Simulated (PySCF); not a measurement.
Run report: Hf, atomic calculation

Hf, configuration 1s2 2s2 2p6 3s2 3p6 3d10 4s2 4p6 4d10 4f14 5s2 5p6 5d1 6s2 7s1, multiplicity 3. Computed at this level: unrestricted PBE0, x2c-TZVPPall plus 1 even-tempered diffuse shell per l, spin-free X2C-1e, Gaussian nucleus (PySCF).

## Input file
```python
from pyscf import gto, scf, dft, mp, cc
import basis_set_exchange as bse
mol = gto.M(atom="Hf 0 0 0", charge=0, spin=2, symmetry="D2h",
            basis=gto.basis.parse(bse.get_basis("x2c-TZVPPall", elements=["Hf"], fmt="nwchem", augment_diffuse=1)),
            nucmod="G")
mf = dft.UKS(mol, xc="PBE0").sfx2c1e()
mf.irrep_nelec = {'Ag': (11, 10), 'B1g': (3, 2), 'B2g': (2, 2), 'B3g': (2, 2), 'Au': (1, 1), 'B1u': (6, 6), 'B2u': (6, 6), 'B3u': (6, 6)}
mf.kernel()
```

The script is an equivalent of what the driver set up; the driver started from orbitals of its own, so the log can be shorter than this script's would be, and it computed the properties (radii, ⟨L²⟩, response) afterwards. It held the occupations shell by shell, which the script's counts by irreducible representation don't always enforce.

## The program's output (extracts)
```
damping factor = 0
level_shift factor = 0
DIIS = <class 'pyscf.scf.diis.CDIIS'>
diis_start_cycle = 1
diis_space = 10
diis_damp = 0
SCF conv_tol = 1e-09
SCF conv_tol_grad = None
number electrons alpha = 37  beta = 35
XC functionals = PBE0
    C. Adamo and V. Barone.,  J. Chem. Phys. 110, 6158 (1999)
    M. Ernzerhof and G. E. Scuseria.,  J. Chem. Phys. 110, 5029 (1999)
cycle= 1 E= -15078.164135923  delta_E= -0.0234  |g|= 0.221  |ddm|= 0.793
cycle= 2 E= -15078.1644609373  delta_E= -0.000325  |g|= 0.238  |ddm|= 0.336
cycle= 3 E= -15078.1710465133  delta_E= -0.00659  |g|= 0.0117  |ddm|= 0.165
cycle= 4 E= -15078.1725839563  delta_E= -0.00154  |g|= 0.0114  |ddm|= 0.136
cycle= 5 E= -15078.1736807272  delta_E= -0.0011  |g|= 0.0101  |ddm|= 0.111
cycle= 6 E= -15078.1751359132  delta_E= -0.00146  |g|= 0.0113  |ddm|= 0.59
cycle= 7 E= -15078.175581707  delta_E= -0.000446  |g|= 0.00287  |ddm|= 0.247
cycle= 8 E= -15078.1756929846  delta_E= -0.000111  |g|= 0.000249  |ddm|= 0.0912
cycle= 9 E= -15078.1756930454  delta_E= -6.07e-08  |g|= 0.000154  |ddm|= 0.00577
cycle= 10 E= -15078.1756931311  delta_E= -8.58e-08  |g|= 0.000107  |ddm|= 0.00161
cycle= 11 E= -15078.1756932158  delta_E= -8.47e-08  |g|= 3.03e-05  |ddm|= 0.00294
cycle= 12 E= -15078.1756932227  delta_E= -6.87e-09  |g|= 5.31e-06  |ddm|= 0.000613
cycle= 13 E= -15078.1756932228  delta_E= -1.55e-10  |g|= 5.23e-06  |ddm|= 0.000199
converged SCF energy = -15078.1756932228  <S^2> = 2.5063018  2S+1 = 3.3204228
```

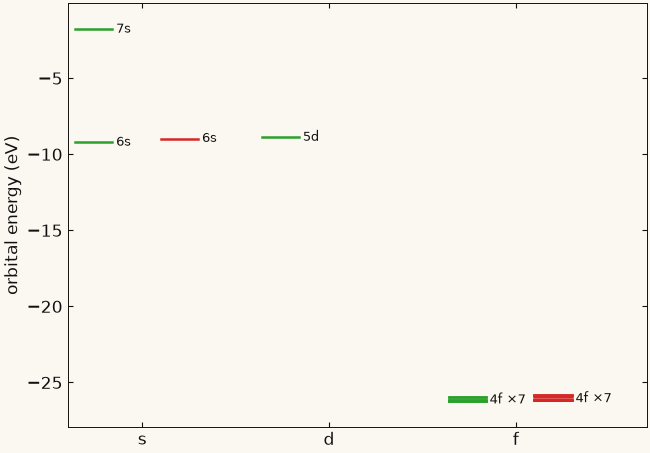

Fig. 1: Orbital energies of the mean field, from the top down to −26.2 eV, by angular momentum, α spin at the left of each column and β at the right; ×n counts the orbitals under one label. Empty levels that the record names by l alone aren't drawn. The highest filled orbital is 7s α at −1.78 eV, the lowest empty one d α at −5.58 eV.

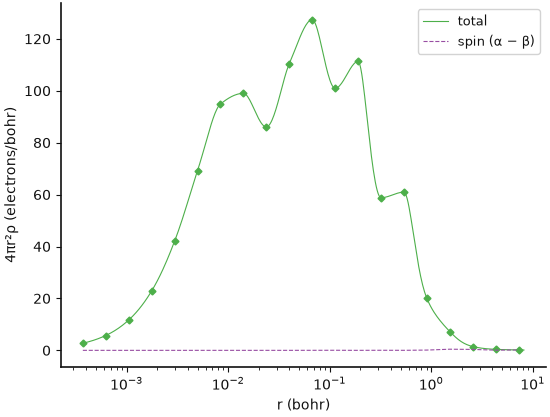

Fig. 2: Spherically averaged radial density 4πr²ρ of the mean field and its spin part; markers are the stored points, which are sparse, and the line is a monotone interpolation between them. The largest stored value is 127 electrons/bohr at r = 0.067 bohr. Root-mean-square radii of the shells: 4f 0.762, 5s 1.21, 5p 1.42, 5d 2.41, 6s 3.26, 7s 9.20 bohr.

## Results in brief

```
      quantity                      value
       outcome                  converged
  total energy        −15078.1757 hartree
          ⟨S²⟩                      2.506
          ⟨L²⟩                       7.92
SCF iterations                         13
      hardware  1 CPU thread, shared host
      CPU time  1.7 min (integrals apart)
```

## Remarks

The driver held the occupations shell by shell, and empty d and p levels lie below the filled 7s. The script shown fixes the counts by irreducible representation only, so by itself it can fall to another configuration. Radii and densities are those of the two-component orbitals, without the picture-change correction, so the innermost s shells come out slightly too small (about 1 % for 1s near Z = 40, more for heavier atoms). This is not the ground configuration of the species. ⟨S²⟩ is 2.51 where a pure state of this multiplicity has 2.00, so the determinant is spin-contaminated. ⟨L²⟩ departs from that of the intended term, so the determinant mixes terms. To bear in mind: populations left the configuration by 0.32 electrons; unstable response matrix: no polarizability.
